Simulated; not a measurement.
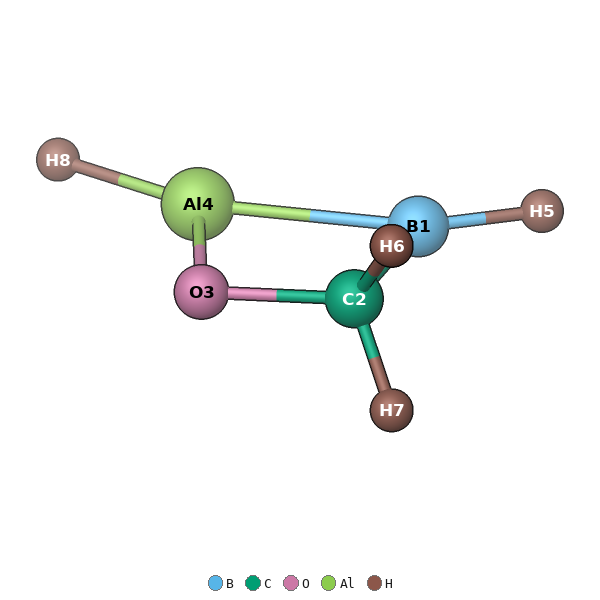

Depth is shown by fading: the farther an atom, the more it takes the colour of the background. The computed structure is the end point of a PBE-D4/def2-SVP optimisation. No frequency run is at hand to confirm it as a minimum.

Q: What is the conformation of the ring B1–C2–O3–Al4?

A: It is planar. The Cremer–Pople amplitude Q is 0.00 Å.

Q: Give the torsion angles round the ring, beginning with the bond from its second to its third atom.

A: 0°, 0°, 0°, 0°.

The calculation behind this (8 atoms in its input) took 12 s on 2 threads of Arm Neoverse V2. The host was shared, and the program was a development build.
